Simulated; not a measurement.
## Run report: CH5ClSi, molecular dynamics (part 1 of 4)

- system: CH5ClSi
- method: RKS PBE-D4/def2-SVP

It belongs to a series of runs on one base structure; here: dynamics from the highest image of the converged band. Figures and captions count atoms from 1; the log counts them from 0 in places.

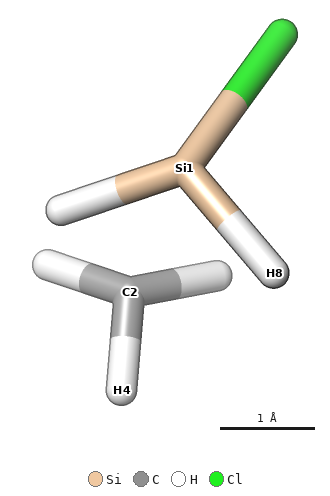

The structure as given in the input (stick view, seen at a tilt; atoms are numbered from 1 in the order of the input).

## Input
```yaml
crystal:
  periodic: [false, false, false]
  atoms:
    - { symbol: Si, position_ang: [0.331097, 0.023132, -0.490991] }
    - { symbol: C, position_ang: [0.997009, 0.007517, 1.67841] }
    - { symbol: H, position_ang: [-0.011015, 0.20368, 2.089364] }
    - { symbol: H, position_ang: [1.367896, -1.001915, 1.932451] }
    - { symbol: H, position_ang: [1.695195, 0.794291, 2.022276] }
    - { symbol: H, position_ang: [1.633858, 0.3249, 0.233654] }
    - { symbol: Cl, position_ang: [-1.1447, 1.503737, -0.264526] }
    - { symbol: H, position_ang: [-0.282238, -1.308642, -0.161637] }
basis:
  gaussian: { orbitals: def2-SVP }
hamiltonian:
  xc: pbe
  dispersion: d4
md:
  timestep: 0.5
  n_steps: 200
  ensemble: nve
  temperature: 100.0
  initial_velocities: maxwell_boltzmann
  seed: 4184
```

Run on 1 thread of Intel Xeon @ 2.50GHz (Skylake/Cascade Lake), 16 GiB of memory available, shared host.

Launched with:
```bash
dft run input.yaml --threads 1 --pin off --max-ram 2048MiB --backend cpu --events-out ev --progress --plain --runs-dir out
```

## The program's output
```
Engine: dft, x86_64-unknown-linux-gnu
Functional definition: PBE
  parameter kappa = 0.804
  parameter beta = 0.06672455060314922
  exchange = pbe_x(kappa = kappa, mu = beta*pi^2/3)
  correlation = pbe_c(beta = beta)
839 factors; their error is unknown
mean field evaluation 1: about -21489.8383 eV, gradient 5.7e1 eV
mean field evaluation 2: about -21462.7250 eV, gradient 9.6e1 eV
mean field evaluation 4: about -21498.7007 eV, gradient 1.1e1 eV
mean field evaluation 8: about -21499.1659 eV, gradient 1.4e-1 eV
mean field evaluation 16: about -21499.1660 eV, gradient 3.0e-5 eV
mean field -21499.16596108 eV, -790.0797764116 hartree, gradient 3.0e-5 eV, S^2 0.000000; 0 other end points of the search recorded, 0 dependent functions left out
the calculation of the forces begins
reference -21499.16599178 eV, -790.0797775398 hartree; 21, 21 occupied and 54, 54 virtual orbitals, 839 factors
md step     0: t =     0.00 fs  T =   100.0 K  F+E_penalty+E_count = -21499.32108218 eV  E_kin = 0.077556 eV  conserved = -21499.24352618 eV  (27 SCF iters)
these checks for a lower state are left out or cut short: starts, cluster_reference, orbital_swaps, neighbouring_geometries, increment
839 factors; their error is unknown
mean field -21499.16444593 eV, -790.0797207308 hartree, gradient 6.7e-6 eV, S^2 0.000000; 0 other end points of the search recorded, 0 dependent functions left out
the calculation of the forces begins
reference -21499.16447665 eV, -790.0797218597 hartree; 21, 21 occupied and 54, 54 virtual orbitals, 839 factors
md step     1: t =     0.50 fs  T =    98.1 K  F+E_penalty+E_count = -21499.31960575 eV  E_kin = 0.076107 eV  conserved = -21499.24349912 eV  (30 SCF iters)
[... from here on the SCF iterations and repeated set-up lines of each step are left out, up to the last step ...]
md step     2: t =     1.00 fs  T =    93.2 K  F+E_penalty+E_count = -21499.31570066 eV  E_kin = 0.072283 eV  conserved = -21499.24341756 eV  (30 SCF iters)
md step     3: t =     1.50 fs  T =    86.8 K  F+E_penalty+E_count = -21499.31065261 eV  E_kin = 0.067347 eV  conserved = -21499.24330515 eV  (29 SCF iters)
md step     4: t =     2.00 fs  T =    81.3 K  F+E_penalty+E_count = -21499.30621839 eV  E_kin = 0.063019 eV  conserved = -21499.24319895 eV  (30 SCF iters)
md step     5: t =     2.50 fs  T =    78.5 K  F+E_penalty+E_count = -21499.30405194 eV  E_kin = 0.060917 eV  conserved = -21499.24313500 eV  (30 SCF iters)
md step     6: t =     3.00 fs  T =    80.0 K  F+E_penalty+E_count = -21499.30515114 eV  E_kin = 0.062019 eV  conserved = -21499.24313222 eV  (30 SCF iters)
md step     7: t =     3.50 fs  T =    85.6 K  F+E_penalty+E_count = -21499.30956887 eV  E_kin = 0.066386 eV  conserved = -21499.24318336 eV  (30 SCF iters)
md step     8: t =     4.00 fs  T =    94.5 K  F+E_penalty+E_count = -21499.31652339 eV  E_kin = 0.073265 eV  conserved = -21499.24325866 eV  (30 SCF iters)
md step     9: t =     4.50 fs  T =   105.1 K  F+E_penalty+E_count = -21499.32485468 eV  E_kin = 0.081534 eV  conserved = -21499.24332021 eV  (28 SCF iters)
md step    10: t =     5.00 fs  T =   116.4 K  F+E_penalty+E_count = -21499.33361490 eV  E_kin = 0.090279 eV  conserved = -21499.24333635 eV  (28 SCF iters)
md step    11: t =     5.50 fs  T =   128.0 K  F+E_penalty+E_count = -21499.34255308 eV  E_kin = 0.099258 eV  conserved = -21499.24329471 eV  (28 SCF iters)
md step    12: t =     6.00 fs  T =   140.7 K  F+E_penalty+E_count = -21499.35232188 eV  E_kin = 0.109120 eV  conserved = -21499.24320210 eV  (28 SCF iters)
md step    13: t =     6.50 fs  T =   156.4 K  F+E_penalty+E_count = -21499.36438261 eV  E_kin = 0.121302 eV  conserved = -21499.24308020 eV  (28 SCF iters)
md step    14: t =     7.00 fs  T =   177.6 K  F+E_penalty+E_count = -21499.38067959 eV  E_kin = 0.137723 eV  conserved = -21499.24295662 eV  (28 SCF iters)
md step    15: t =     7.50 fs  T =   206.8 K  F+E_penalty+E_count = -21499.40321051 eV  E_kin = 0.160352 eV  conserved = -21499.24285869 eV  (28 SCF iters)
md step    16: t =     8.00 fs  T =   246.0 K  F+E_penalty+E_count = -21499.43360139 eV  E_kin = 0.190792 eV  conserved = -21499.24280921 eV  (28 SCF iters)
md step    17: t =     8.50 fs  T =   296.5 K  F+E_penalty+E_count = -21499.47275537 eV  E_kin = 0.229929 eV  conserved = -21499.24282686 eV  (28 SCF iters)
md step    18: t =     9.00 fs  T =   358.0 K  F+E_penalty+E_count = -21499.52058346 eV  E_kin = 0.277654 eV  conserved = -21499.24292909 eV  (27 SCF iters)
md step    19: t =     9.50 fs  T =   428.9 K  F+E_penalty+E_count = -21499.57577688 eV  E_kin = 0.332639 eV  conserved = -21499.24313814 eV  (29 SCF iters)
md step    20: t =    10.00 fs  T =   505.5 K  F+E_penalty+E_count = -21499.63554316 eV  E_kin = 0.392059 eV  conserved = -21499.24348393 eV  (29 SCF iters, 3 dispersion substeps)
md step    21: t =    10.50 fs  T =   581.8 K  F+E_penalty+E_count = -21499.69524537 eV  E_kin = 0.451239 eV  conserved = -21499.24400618 eV  (27 SCF iters, 3 dispersion substeps)
md step    22: t =    11.00 fs  T =   648.9 K  F+E_penalty+E_count = -21499.74799081 eV  E_kin = 0.503263 eV  conserved = -21499.24472751 eV  (27 SCF iters, 3 dispersion substeps)
md step    23: t =    11.50 fs  T =   694.9 K  F+E_penalty+E_count = -21499.78453620 eV  E_kin = 0.538944 eV  conserved = -21499.24559259 eV  (27 SCF iters, 3 dispersion substeps)
md step    24: t =    12.00 fs  T =   706.7 K  F+E_penalty+E_count = -21499.79441941 eV  E_kin = 0.548050 eV  conserved = -21499.24636956 eV  (27 SCF iters, 3 dispersion substeps)
md step    25: t =    12.50 fs  T =   674.5 K  F+E_penalty+E_count = -21499.76968095 eV  E_kin = 0.523102 eV  conserved = -21499.24657938 eV  (27 SCF iters, 3 dispersion substeps)
md step    26: t =    13.00 fs  T =   601.1 K  F+E_penalty+E_count = -21499.71186465 eV  E_kin = 0.466205 eV  conserved = -21499.24566011 eV  (27 SCF iters, 3 dispersion substeps)
md step    27: t =    13.50 fs  T =   510.4 K  F+E_penalty+E_count = -21499.63942651 eV  E_kin = 0.395882 eV  conserved = -21499.24354487 eV  (28 SCF iters, 3 dispersion substeps)
md step    28: t =    14.00 fs  T =   446.0 K  F+E_penalty+E_count = -21499.58719684 eV  E_kin = 0.345925 eV  conserved = -21499.24127188 eV  (27 SCF iters, 3 dispersion substeps)
md step    29: t =    14.50 fs  T =   450.9 K  F+E_penalty+E_count = -21499.59021072 eV  E_kin = 0.349666 eV  conserved = -21499.24054457 eV  (27 SCF iters, 3 dispersion substeps)
md step    30: t =    15.00 fs  T =   538.1 K  F+E_penalty+E_count = -21499.65934723 eV  E_kin = 0.417296 eV  conserved = -21499.24205100 eV  (27 SCF iters, 3 dispersion substeps)
md step    31: t =    15.50 fs  T =   679.7 K  F+E_penalty+E_count = -21499.77180975 eV  E_kin = 0.527165 eV  conserved = -21499.24464524 eV  (27 SCF iters, 3 dispersion substeps)
md step    32: t =    16.00 fs  T =   826.0 K  F+E_penalty+E_count = -21499.88725281 eV  E_kin = 0.640617 eV  conserved = -21499.24663627 eV  (27 SCF iters, 3 dispersion substeps)
md step    33: t =    16.50 fs  T =   935.0 K  F+E_penalty+E_count = -21499.97243108 eV  E_kin = 0.725154 eV  conserved = -21499.24727745 eV  (27 SCF iters, 3 dispersion substeps)
md step    34: t =    17.00 fs  T =   988.5 K  F+E_penalty+E_count = -21500.01347030 eV  E_kin = 0.766635 eV  conserved = -21499.24683555 eV  (27 SCF iters, 3 dispersion substeps)
md step    35: t =    17.50 fs  T =   989.5 K  F+E_penalty+E_count = -21500.01333752 eV  E_kin = 0.767432 eV  conserved = -21499.24590567 eV  (27 SCF iters, 3 dispersion substeps)
md step    36: t =    18.00 fs  T =   952.4 K  F+E_penalty+E_count = -21499.98358883 eV  E_kin = 0.738654 eV  conserved = -21499.24493444 eV  (27 SCF iters, 3 dispersion substeps)
md step    37: t =    18.50 fs  T =   894.1 K  F+E_penalty+E_count = -21499.93756085 eV  E_kin = 0.693429 eV  conserved = -21499.24413182 eV  (27 SCF iters, 3 dispersion substeps)
md step    38: t =    19.00 fs  T =   829.4 K  F+E_penalty+E_count = -21499.88683304 eV  E_kin = 0.643283 eV  conserved = -21499.24355006 eV  (28 SCF iters, 3 dispersion substeps)
md step    39: t =    19.50 fs  T =   769.7 K  F+E_penalty+E_count = -21499.84008685 eV  E_kin = 0.596918 eV  conserved = -21499.24316862 eV  (29 SCF iters, 3 dispersion substeps)
md step    40: t =    20.00 fs  T =   722.3 K  F+E_penalty+E_count = -21499.80316639 eV  E_kin = 0.560222 eV  conserved = -21499.24294468 eV  (30 SCF iters, 3 dispersion substeps)
md step    41: t =    20.50 fs  T =   692.1 K  F+E_penalty+E_count = -21499.77957405 eV  E_kin = 0.536740 eV  conserved = -21499.24283440 eV  (29 SCF iters, 3 dispersion substeps)
md step    42: t =    21.00 fs  T =   681.1 K  F+E_penalty+E_count = -21499.77105525 eV  E_kin = 0.528256 eV  conserved = -21499.24279910 eV  (30 SCF iters, 3 dispersion substeps)
md step    43: t =    21.50 fs  T =   690.3 K  F+E_penalty+E_count = -21499.77815504 eV  E_kin = 0.535346 eV  conserved = -21499.24280924 eV  (29 SCF iters, 3 dispersion substeps)
md step    44: t =    22.00 fs  T =   719.3 K  F+E_penalty+E_count = -21499.80067760 eV  E_kin = 0.557830 eV  conserved = -21499.24284806 eV  (30 SCF iters, 3 dispersion substeps)
md step    45: t =    22.50 fs  T =   767.2 K  F+E_penalty+E_count = -21499.83795928 eV  E_kin = 0.595039 eV  conserved = -21499.24292006 eV  (29 SCF iters, 3 dispersion substeps)
md step    46: t =    23.00 fs  T =   832.6 K  F+E_penalty+E_count = -21499.88882915 eV  E_kin = 0.645769 eV  conserved = -21499.24306043 eV  (27 SCF iters, 3 dispersion substeps)
md step    47: t =    23.50 fs  T =   912.6 K  F+E_penalty+E_count = -21499.95112262 eV  E_kin = 0.707780 eV  conserved = -21499.24334292 eV  (27 SCF iters, 3 dispersion substeps)
md step    48: t =    24.00 fs  T =  1001.6 K  F+E_penalty+E_count = -21500.02064082 eV  E_kin = 0.776763 eV  conserved = -21499.24387760 eV  (27 SCF iters, 3 dispersion substeps)
md step    49: t =    24.50 fs  T =  1089.4 K  F+E_penalty+E_count = -21500.08963955 eV  E_kin = 0.844861 eV  conserved = -21499.24477829 eV  (28 SCF iters, 3 dispersion substeps)
md step    50: t =    25.00 fs  T =  1159.6 K  F+E_penalty+E_count = -21500.14542304 eV  E_kin = 0.899353 eV  conserved = -21499.24606993 eV  (27 SCF iters, 3 dispersion substeps)
md step    51: t =    25.50 fs  T =  1190.1 K  F+E_penalty+E_count = -21500.17050063 eV  E_kin = 0.922985 eV  conserved = -21499.24751518 eV  (27 SCF iters, 3 dispersion substeps)
md step    52: t =    26.00 fs  T =  1158.4 K  F+E_penalty+E_count = -21500.14684514 eV  E_kin = 0.898433 eV  conserved = -21499.24841168 eV  (27 SCF iters, 3 dispersion substeps)
md step    53: t =    26.50 fs  T =  1056.1 K  F+E_penalty+E_count = -21500.06675403 eV  E_kin = 0.819082 eV  conserved = -21499.24767232 eV  (28 SCF iters, 3 dispersion substeps)
md step    54: t =    27.00 fs  T =   906.9 K  F+E_penalty+E_count = -21499.94803126 eV  E_kin = 0.703318 eV  conserved = -21499.24471289 eV  (27 SCF iters, 3 dispersion substeps)
md step    55: t =    27.50 fs  T =   772.4 K  F+E_penalty+E_count = -21499.83991369 eV  E_kin = 0.599020 eV  conserved = -21499.24089366 eV  (27 SCF iters, 3 dispersion substeps)
md step    56: t =    28.00 fs  T =   724.1 K  F+E_penalty+E_count = -21499.80087079 eV  E_kin = 0.561579 eV  conserved = -21499.23929184 eV  (27 SCF iters, 3 dispersion substeps)
md step    57: t =    28.50 fs  T =   790.6 K  F+E_penalty+E_count = -21499.85464372 eV  E_kin = 0.613193 eV  conserved = -21499.24145068 eV  (27 SCF iters, 3 dispersion substeps)
md step    58: t =    29.00 fs  T =   933.1 K  F+E_penalty+E_count = -21499.96904859 eV  E_kin = 0.723687 eV  conserved = -21499.24536178 eV  (27 SCF iters, 3 dispersion substeps)
md step    59: t =    29.50 fs  T =  1077.5 K  F+E_penalty+E_count = -21500.08372268 eV  E_kin = 0.835663 eV  conserved = -21499.24805965 eV  (26 SCF iters, 3 dispersion substeps)
md step    60: t =    30.00 fs  T =  1166.2 K  F+E_penalty+E_count = -21500.15302695 eV  E_kin = 0.904495 eV  conserved = -21499.24853161 eV  (27 SCF iters, 3 dispersion substeps)
md step    61: t =    30.50 fs  T =  1181.1 K  F+E_penalty+E_count = -21500.16351250 eV  E_kin = 0.916010 eV  conserved = -21499.24750296 eV  (27 SCF iters, 3 dispersion substeps)
md step    62: t =    31.00 fs  T =  1134.2 K  F+E_penalty+E_count = -21500.12567582 eV  E_kin = 0.879672 eV  conserved = -21499.24600372 eV  (27 SCF iters, 3 dispersion substeps)
md step    63: t =    31.50 fs  T =  1050.4 K  F+E_penalty+E_count = -21500.05927692 eV  E_kin = 0.814629 eV  conserved = -21499.24464821 eV  (27 SCF iters, 3 dispersion substeps)
md step    64: t =    32.00 fs  T =   954.1 K  F+E_penalty+E_count = -21499.98361563 eV  E_kin = 0.739979 eV  conserved = -21499.24363627 eV  (28 SCF iters, 3 dispersion substeps)
md step    65: t =    32.50 fs  T =   864.9 K  F+E_penalty+E_count = -21499.91376603 eV  E_kin = 0.670811 eV  conserved = -21499.24295497 eV  (28 SCF iters, 3 dispersion substeps)
md step    66: t =    33.00 fs  T =   796.4 K  F+E_penalty+E_count = -21499.86018187 eV  E_kin = 0.617655 eV  conserved = -21499.24252734 eV  (28 SCF iters, 3 dispersion substeps)
md step    67: t =    33.50 fs  T =   757.2 K  F+E_penalty+E_count = -21499.82950946 eV  E_kin = 0.587227 eV  conserved = -21499.24228277 eV  (29 SCF iters, 3 dispersion substeps)
md step    68: t =    34.00 fs  T =   752.2 K  F+E_penalty+E_count = -21499.82553949 eV  E_kin = 0.583357 eV  conserved = -21499.24218283 eV  (29 SCF iters, 3 dispersion substeps)
md step    69: t =    34.50 fs  T =   783.4 K  F+E_penalty+E_count = -21499.84981066 eV  E_kin = 0.607582 eV  conserved = -21499.24222823 eV  (28 SCF iters, 3 dispersion substeps)
md step    70: t =    35.00 fs  T =   849.9 K  F+E_penalty+E_count = -21499.90161506 eV  E_kin = 0.659157 eV  conserved = -21499.24245848 eV  (28 SCF iters, 3 dispersion substeps)
md step    71: t =    35.50 fs  T =   946.9 K  F+E_penalty+E_count = -21499.97736346 eV  E_kin = 0.734416 eV  conserved = -21499.24294715 eV  (28 SCF iters, 3 dispersion substeps)
md step    72: t =    36.00 fs  T =  1064.6 K  F+E_penalty+E_count = -21500.06946381 eV  E_kin = 0.825675 eV  conserved = -21499.24378837 eV  (27 SCF iters, 3 dispersion substeps)
md step    73: t =    36.50 fs  T =  1186.2 K  F+E_penalty+E_count = -21500.16506600 eV  E_kin = 0.920004 eV  conserved = -21499.24506231 eV  (27 SCF iters, 3 dispersion substeps)
md step    74: t =    37.00 fs  T =  1287.5 K  F+E_penalty+E_count = -21500.24531106 eV  E_kin = 0.998569 eV  conserved = -21499.24674174 eV  (27 SCF iters, 3 dispersion substeps)
md step    75: t =    37.50 fs  T =  1338.4 K  F+E_penalty+E_count = -21500.28650964 eV  E_kin = 1.038008 eV  conserved = -21499.24850126 eV  (27 SCF iters, 3 dispersion substeps)
md step    76: t =    38.00 fs  T =  1310.7 K  F+E_penalty+E_count = -21500.26600114 eV  E_kin = 1.016521 eV  conserved = -21499.24948005 eV  (27 SCF iters, 3 dispersion substeps)
md step    77: t =    38.50 fs  T =  1195.5 K  F+E_penalty+E_count = -21500.17555932 eV  E_kin = 0.927168 eV  conserved = -21499.24839162 eV  (27 SCF iters, 3 dispersion substeps)
md step    78: t =    39.00 fs  T =  1024.6 K  F+E_penalty+E_count = -21500.03928632 eV  E_kin = 0.794629 eV  conserved = -21499.24465771 eV  (28 SCF iters, 3 dispersion substeps)
md step    79: t =    39.50 fs  T =   874.8 K  F+E_penalty+E_count = -21499.91866226 eV  E_kin = 0.678480 eV  conserved = -21499.24018200 eV  (28 SCF iters, 3 dispersion substeps)
md step    80: t =    40.00 fs  T =   829.3 K  F+E_penalty+E_count = -21499.88194634 eV  E_kin = 0.643193 eV  conserved = -21499.23875323 eV  (27 SCF iters, 3 dispersion substeps)
md step    81: t =    40.50 fs  T =   913.7 K  F+E_penalty+E_count = -21499.95035654 eV  E_kin = 0.708605 eV  conserved = -21499.24175127 eV  (27 SCF iters, 3 dispersion substeps)
md step    82: t =    41.00 fs  T =  1073.9 K  F+E_penalty+E_count = -21500.07915793 eV  E_kin = 0.832887 eV  conserved = -21499.24627116 eV  (27 SCF iters, 3 dispersion substeps)
md step    83: t =    41.50 fs  T =  1223.5 K  F+E_penalty+E_count = -21500.19782508 eV  E_kin = 0.948883 eV  conserved = -21499.24894236 eV  (27 SCF iters, 3 dispersion substeps)
md step    84: t =    42.00 fs  T =  1302.9 K  F+E_penalty+E_count = -21500.25949591 eV  E_kin = 1.010456 eV  conserved = -21499.24904017 eV  (28 SCF iters, 3 dispersion substeps)
md step    85: t =    42.50 fs  T =  1299.2 K  F+E_penalty+E_count = -21500.25524802 eV  E_kin = 1.007608 eV  conserved = -21499.24764030 eV  (28 SCF iters, 3 dispersion substeps)
md step    86: t =    43.00 fs  T =  1231.3 K  F+E_penalty+E_count = -21500.20082171 eV  E_kin = 0.954918 eV  conserved = -21499.24590358 eV  (28 SCF iters, 3 dispersion substeps)
md step    87: t =    43.50 fs  T =  1128.5 K  F+E_penalty+E_count = -21500.11965641 eV  E_kin = 0.875227 eV  conserved = -21499.24442948 eV  (28 SCF iters, 3 dispersion substeps)
md step    88: t =    44.00 fs  T =  1018.2 K  F+E_penalty+E_count = -21500.03305251 eV  E_kin = 0.789676 eV  conserved = -21499.24337602 eV  (27 SCF iters, 3 dispersion substeps)
md step    89: t =    44.50 fs  T =   920.9 K  F+E_penalty+E_count = -21499.95688162 eV  E_kin = 0.714180 eV  conserved = -21499.24270208 eV  (27 SCF iters, 3 dispersion substeps)
md step    90: t =    45.00 fs  T =   850.0 K  F+E_penalty+E_count = -21499.90157671 eV  E_kin = 0.659260 eV  conserved = -21499.24231631 eV  (27 SCF iters, 3 dispersion substeps)
md step    91: t =    45.50 fs  T =   813.7 K  F+E_penalty+E_count = -21499.87318484 eV  E_kin = 0.631043 eV  conserved = -21499.24214200 eV  (28 SCF iters, 3 dispersion substeps)
md step    92: t =    46.00 fs  T =   815.3 K  F+E_penalty+E_count = -21499.87444702 eV  E_kin = 0.632308 eV  conserved = -21499.24213860 eV  (28 SCF iters, 3 dispersion substeps)
md step    93: t =    46.50 fs  T =   855.0 K  F+E_penalty+E_count = -21499.90542041 eV  E_kin = 0.663110 eV  conserved = -21499.24231077 eV  (28 SCF iters, 3 dispersion substeps)
md step    94: t =    47.00 fs  T =   929.3 K  F+E_penalty+E_count = -21499.96340388 eV  E_kin = 0.720695 eV  conserved = -21499.24270876 eV  (28 SCF iters, 3 dispersion substeps)
md step    95: t =    47.50 fs  T =  1029.9 K  F+E_penalty+E_count = -21500.04216372 eV  E_kin = 0.798742 eV  conserved = -21499.24342166 eV  (27 SCF iters, 3 dispersion substeps)
md step    96: t =    48.00 fs  T =  1142.6 K  F+E_penalty+E_count = -21500.13069077 eV  E_kin = 0.886141 eV  conserved = -21499.24455012 eV  (28 SCF iters, 3 dispersion substeps)
md step    97: t =    48.50 fs  T =  1245.4 K  F+E_penalty+E_count = -21500.21203642 eV  E_kin = 0.965905 eV  conserved = -21499.24613188 eV  (28 SCF iters, 3 dispersion substeps)
md step    98: t =    49.00 fs  T =  1309.3 K  F+E_penalty+E_count = -21500.26342698 eV  E_kin = 1.015454 eV  conserved = -21499.24797317 eV  (28 SCF iters, 3 dispersion substeps)
md step    99: t =    49.50 fs  T =  1303.3 K  F+E_penalty+E_count = -21500.26015054 eV  E_kin = 1.010762 eV  conserved = -21499.24938859 eV  (29 SCF iters, 3 dispersion substeps)
md step   100: t =    50.00 fs  T =  1208.9 K  F+E_penalty+E_count = -21500.18666186 eV  E_kin = 0.937545 eV  conserved = -21499.24911720 eV  (28 SCF iters, 3 dispersion substeps)
md step   101: t =    50.50 fs  T =  1042.8 K  F+E_penalty+E_count = -21500.05483468 eV  E_kin = 0.808725 eV  conserved = -21499.24610965 eV  (28 SCF iters, 3 dispersion substeps)
md step   102: t =    51.00 fs  T =   870.5 K  F+E_penalty+E_count = -21499.91648351 eV  E_kin = 0.675093 eV  conserved = -21499.24139020 eV  (28 SCF iters, 3 dispersion substeps)
```

Time and hardware: the PBE-D4/def2-SVP dynamics run behind this (8 atoms in its input) took 6.6 min (wall time) on one thread of Intel Xeon Platinum 8175M (Skylake/Cascade Lake). The machine was shared, so the time is rough. The program was a development build.
